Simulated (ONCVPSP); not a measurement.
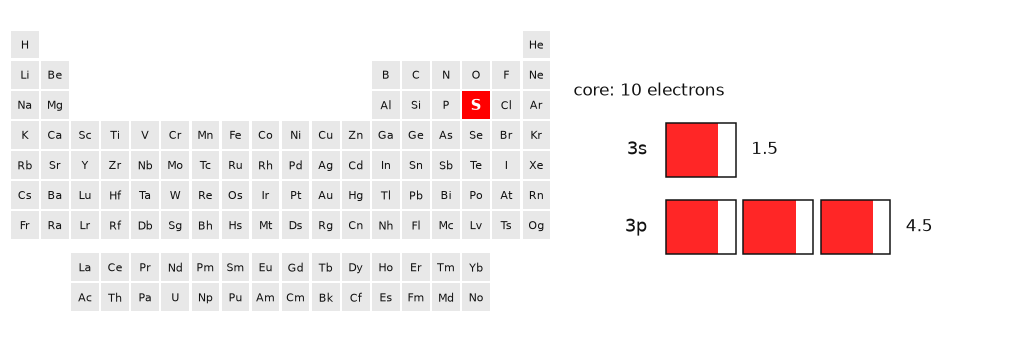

Figure 1. Left, the place of sulfur in the periodic table; right, the valence shells of the reference configuration: a box for each of the 2l + 1 orbitals, shaded by the share of the shell that is filled, with the electron count at the right.

## Pseudopotential generation, with input and output: S

- system: sulfur (S, Z = 16), core [Ne], reference valence 3s1.5 3p4.5, valence charge 6.
- method: ONCV potential, PBE, scalar-relativistic, made with ONCVPSP 4.0.1

### The input
```
# ATOM AND REFERENCE CONFIGURATION
# atsym  z   nc   nv     iexc    psfile
  S 16.00    3    2        4      upf
#
#   n    l    f
    1    0    2.00
    2    0    2.00
    2    1    6.00
    3    0    1.50
    3    1    4.50
#
# PSEUDOPOTENTIAL AND OPTIMIZATION
# lmax
    2
#
#   l,   rc,      ep,       ncon, nbas, qcut
    0    1.20    0.00    4    7    5.50
    1    1.75    0.00    3    8    3.80
    2    1.55    0.44    3    7    7.20
#
# LOCAL POTENTIAL
# lloc, lpopt,  rc(5),   dvloc0
    4    5    0.80    6.00
#
# VANDERBILT-KLEINMAN-BYLANDER PROJECTORs
# l, nproj, debl
    0    1    3.00
    1    2    2.30
    2    1    3.30
#
# MODEL CORE CHARGE
# icmod, fcfact, rcfact
    1    0.60    0.00
#
# LOG DERIVATIVE ANALYSIS
# epsh1, epsh2, depsh
   -2.00    5.00    0.02
#
# OUTPUT GRID
# rlmax, drl
    6.00    0.01
#
# TEST CONFIGURATIONS
# ncnf
    4
# nvcnf
#   n    l    f
    2
    3    0    2.00
    3    1    4.00
#
    2
    3    0    2.00
    3    1    3.00
#
    2
    3    0    2.00
    3    1    2.00
#
    2
    3    0    1.00
    3    1    4.00
#
```

Command:
```bash
oncvpsp.x < S.dat > S.out
```

### The program's output (extracts)
```
ONCVPSP  (Optimized Norm-Conservinng Vanderbilt PSeudopotential)
scalar-relativistic version 4.0.1

#   n    l    f        energy (Ha)
    1    0    2.00    -8.8444004E+01
    2    0    2.00    -7.8070029E+00
    2    1    6.00    -5.7780889E+00
    3    0    1.50    -6.4683026E-01
    3    1    4.50    -2.6788439E-01

Reference configufation results
  iterations    25
  all-electron total energy (Ha)   -3.98857010D+02

Begin loop to  construct optimized pseudo wave functions
and semi-local pseudopoentials for all angular momenta

Calculating optimized projector #   1

 for l=   0

    Fraction of norm inside rc  0.223677
    Optimizing pswf for qcut=   5.50 a_B^-1,  ecut=  15.13 Ha
    Residual kinetic energy error=  8.57D-04 Ha

    Energy error per electron        Cutoff
         Ha          eV             Ha
         0.01000     0.27211        8.76
         0.00100     0.02721       14.18
         0.00010     0.00272       78.55
         0.00001     0.00027      105.71

   Wellstate for l =  1  n =  5
     eigenvalue =   2.0321
     asymptotic potential =   2.5321
     half-point radius =  3.8556

Calculating optimized projector #   1

 for l=   1

    Fraction of norm inside rc  0.425220
    Optimizing pswf for qcut=   3.80 a_B^-1,  ecut=   7.21 Ha
    Residual kinetic energy error=  1.14D-04 Ha

    Energy error per electron        Cutoff
         Ha          eV             Ha
         0.01000     0.27211        4.10
         0.00100     0.02721        5.76
         0.00010     0.00272        7.47
         0.00001     0.00027       30.31

Calculating optimized projector #   2

 for l=   1

    Fraction of norm inside rc  0.111028
    Optimizing pswf for qcut=   3.80 a_B^-1,  ecut=   7.21 Ha
    Residual kinetic energy error=  4.57D-04 Ha

    Energy error per electron        Cutoff
         Ha          eV             Ha
         0.01000     0.27211        5.48
         0.00100     0.02721        6.80
         0.00010     0.00272       12.10
         0.00001     0.00027       37.81

   Wellstate for l =  2  n =  3
     eigenvalue =   0.4400
     asymptotic potential =   0.9400
     half-point radius =  2.7703

Calculating optimized projector #   1

 for l=   2

    Fraction of norm inside rc  0.331257
    Optimizing pswf for qcut=   7.19 a_B^-1,  ecut=  25.83 Ha
    Residual kinetic energy error=  6.31D-05 Ha

    Energy error per electron        Cutoff
         Ha          eV             Ha
         0.01000     0.27211       15.03
         0.00100     0.02721       20.32
         0.00010     0.00272       25.03
         0.00001     0.00027       75.46

Construct Vanderbilt / Kleinmman-Bylander projectors

B matrix Hermiticity error, ll=   1
   1   2   -1.0931E-04

  Orthonormal projector coefficients  4.0064E+00  5.2449E-01

Model core correction analysis
  based on d2Exc/dn_idn_j

d2excae - all-electron derivatives

   -2.760207D-02   -1.849249D-02
   -1.942340D-02   -1.326706D-02

d2excps - pseudofunction derivatives with no core correction

   -2.975595D-02   -2.000058D-02
   -2.093424D-02   -1.420522D-02

rms 2nd derivative error    1.587159E-03

Polynomial model core charge

d2excps - pseudofunction derivatives with core correction

   -2.813131D-02   -1.883226D-02
   -1.976330D-02   -1.339563D-02

rms 2nd derivative error    3.631827E-04

Pseudoatom total energy   -9.950288

Diagnostic tests using Vanderbilt-Kleinman-Bylander pseudopotentials
  1 or more projectors used as specified by nproj input data

   l    rcore       rmatch      e in        delta e   norm test  slope test

   0   1.2030564   1.2395838  -0.6468303  -0.0000014   1.0000042   0.9999854

   1   1.7537140   1.8069606  -0.2678844   0.0000175   1.0000424   1.0002663
   1   1.7537140   1.8069606   2.0321156   0.0000058   1.0001727   1.0001727

   2   1.5559626   1.6032050   0.4400000  -0.0000890   1.0000054   1.0000054

 Testing for bound ghosts
   n   l    E NL Schr. Eq   E Basis Diag.   E Cutoff

   1   0       -0.646832       -0.618826     85.75

   2   1       -0.267867       -0.261185     97.98

 Testing for highly-localized positive-energy ghosts
       l    <radius>/rc     E Basis Diag.   E Cutoff

       0        0.803066        1.984032     85.75  WARNING - GHOST(+)

Test configuration 0

   n   l     f        eae           eps        diff
   1   0  2.0000  -88.44400382
   2   0  2.0000   -7.80700291
   2   1  6.0000   -5.77808891
   3   0  1.5000   -0.64683026   -0.64683166   -1.40D-06
   3   1  4.5000   -0.26788439   -0.26786686    1.75D-05

    Total energies and differences
      AE_ref= -3.98857010D+02  AE_tst= -3.98857010D+02  dif=  0.00D+00
      PS_ref= -9.95028836D+00  PS_tst= -9.95028836D+00  dif= -7.11D-15
      PSP excitation error=  7.11D-15

Test configuration 1

   n   l     f        eae           eps        diff
   1   0  2.0000  -88.41652986
   2   0  2.0000   -7.78014389
   2   1  6.0000   -5.75147815
   3   0  2.0000   -0.63416348   -0.63430682   -1.43D-04
   3   1  4.0000   -0.25756665   -0.25759177   -2.51D-05

    Total energies and differences
      AE_ref= -3.98857010D+02  AE_tst= -3.99045897D+02  dif= -1.89D-01
      PS_ref= -9.95028836D+00  PS_tst= -1.01392135D+01  dif= -1.89D-01
      PSP excitation error=  3.88D-05

Test configuration 2

   n   l     f        eae           eps        diff
   1   0  2.0000  -88.85691563
   2   0  2.0000   -8.21160838
   2   1  6.0000   -6.18387562
   3   0  2.0000   -1.01539259   -1.01522904    1.64D-04
   3   1  3.0000   -0.61723853   -0.61707046    1.68D-04

    Total energies and differences
      AE_ref= -3.98857010D+02  AE_tst= -3.98613400D+02  dif=  2.44D-01
      PS_ref= -9.95028836D+00  PS_tst= -9.70672529D+00  dif=  2.44D-01
      PSP excitation error=  4.76D-05

Test configuration 3

   n   l     f        eae           eps        diff
   1   0  2.0000  -89.38912480
   2   0  2.0000   -8.72563029
   2   1  6.0000   -6.69971000
   3   0  2.0000   -1.44776377   -1.44674304    1.02D-03
   3   1  2.0000   -1.02822291   -1.02727732    9.46D-04

    Total energies and differences
      AE_ref= -3.98857010D+02  AE_tst= -3.97794495D+02  dif=  1.06D+00
      PS_ref= -9.95028836D+00  PS_tst= -8.88825769D+00  dif=  1.06D+00
      PSP excitation error=  4.85D-04

Test configuration 4

   n   l     f        eae           eps        diff
   1   0  2.0000  -88.90880654
   2   0  2.0000   -8.26280743
   2   1  6.0000   -6.23447853
   3   0  1.0000   -1.03971189   -1.03929336    4.19D-04
   3   1  4.0000   -0.63832735   -0.63806163    2.66D-04

    Total energies and differences
      AE_ref= -3.98857010D+02  AE_tst= -3.98213615D+02  dif=  6.43D-01
      PS_ref= -9.95028836D+00  PS_tst= -9.30700948D+00  dif=  6.43D-01
      PSP excitation error=  1.17D-04
```

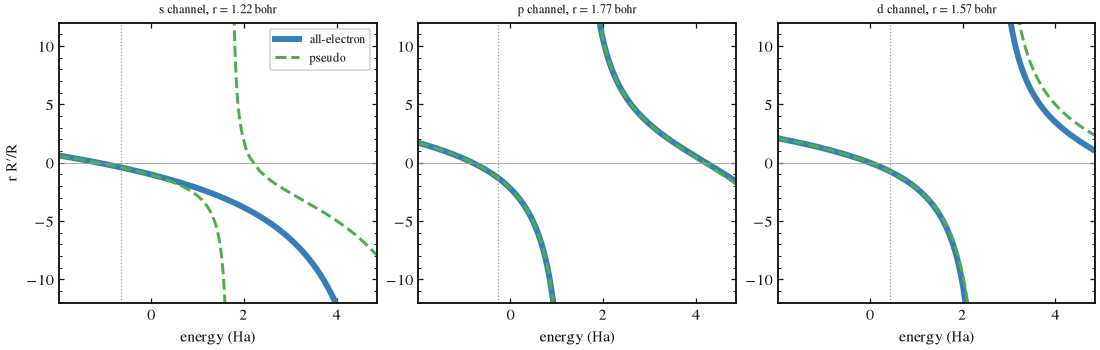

Figure 2. Logarithmic derivatives r R′/R at the test radius against energy, all-electron atom (solid) and pseudo-atom (dashed). Here R(r) is the radial function. The dotted line marks the reference energy of the channel. Not drawn: f: not judged.

- Zeros of the logarithmic derivative: s: all-electron -1.1 Ha, pseudo -1.2 and 2.2 Ha; p: all-electron -0.8 and 4.2 Ha, pseudo -0.8 and 4.2 Ha; d: all-electron 0.0 Ha, pseudo 0.0 Ha.
- Poles, where the radial function vanishes at the test radius: s: all-electron at no energy in the range, pseudo at 1.7 Ha; p: all-electron at 1.4 Ha, pseudo at 1.4 Ha; d: all-electron at 2.5 Ha, pseudo at 2.6 Ha.

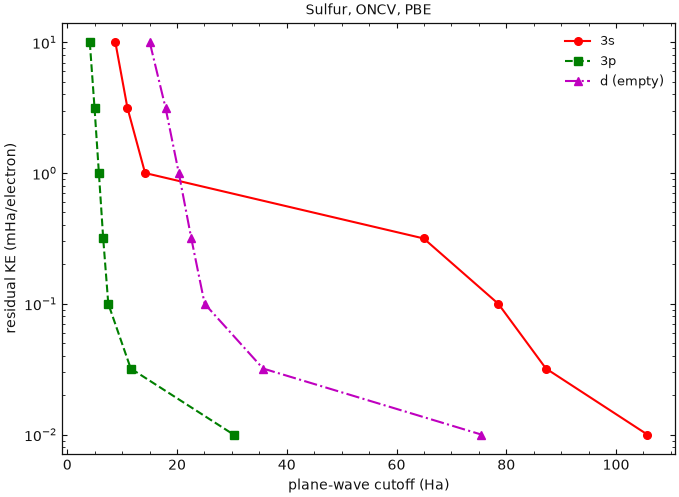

Figure 3. Residual kinetic energy of the pseudo-waves (the first of each channel, and further valence shells) beyond the plane-wave cutoff, as the generator prints it.

- Cutoffs for 1 mHa per electron: d (empty): 20 Ha; 3s: 14 Ha; 3p: 5.8 Ha.
- Hardest wave at 1 mHa per electron: d (empty), with rc = 1.55 bohr and qcut = 7.2 1/bohr. The optimisation minimises, but can't always remove, the kinetic energy above qcut²/2 = 25.9 Ha, and a larger rc would as a rule soften the wave at some cost in transferability.
- Cutoffs for the occupied states: 14 Ha for 1 mHa and 79 Ha for 0.1 mHa per electron. The first is set by 3s.

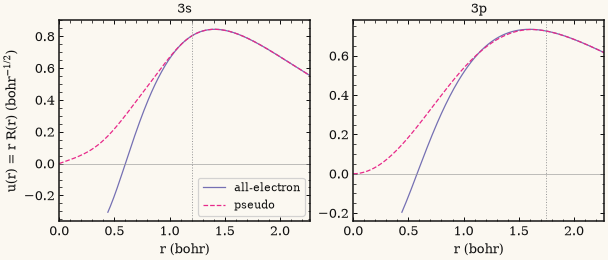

Figure 4. All-electron valence functions (solid) with their pseudo partners (dashed). Dotted lines mark the matching radii. The innermost oscillations of some all-electron curves aren't drawn. Pseudo-waves: 3s has no node; 3p has no node.

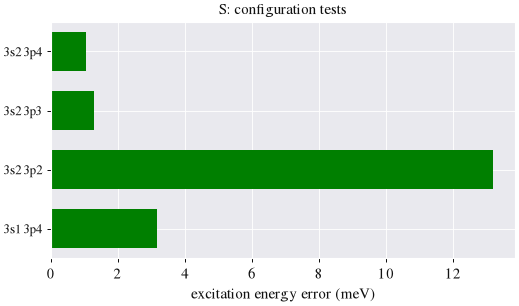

Figure 5. Errors, all-electron minus pseudo, of the energies of valence configurations relative to the unpolarised reference 3s1.5 3p4.5.

- Worst configuration: 3s2 3p2 (charge +2): the error is +13 meV on an all-electron energy of +28.91 eV relative to the reference, or 0.046 %.
- Errors in meV: 3s2 3p4: +1.1; 3s2 3p3: +1.3; 3s2 3p2: +13; 3s1 3p4: +3.2.

### Results in brief

- outcome: generated, with a spurious state above the valence levels
- cutoffs needed: 14 Ha and 79 Ha (the cutoffs at which the residual kinetic energy of the hardest occupied pseudo-wave falls to 1 and 0.1 mHa per electron); the channels without a valence shell are harder: d needs 20 Ha for 1 mHa
- ghost test: no bound ghost flagged; GHOST(+) flagged for s at 54.0 eV
- largest excitation error: +13 meV (all-electron minus pseudo) for 3s2 3p2, out of 4 test configurations
- rms error of d²Exc/dni dnj: 1.59 mHa without and 0.36 mHa with the model core
- clearest signs, in the scattering phases, of states that the all-electron atom lacks: s near 2.0 Ha
- range over which the phases arctan(r R′/R) at the test radius agree within 0.05 rad (a looser test near the poles than one of phase shifts): s: up to about 0.6 Ha; p: up to about 3.9 Ha; d: up to about 3.6 Ha; f: not judged, local potential alone
- hardware: 1 CPU thread, shared host
- wall time: 2.8 s

### Remarks

The scattering phases show an s state near 2.0 Ha, 2.6 Ha above the channel's reference energy, that the all-electron atom lacks; it spoils states at that energy.
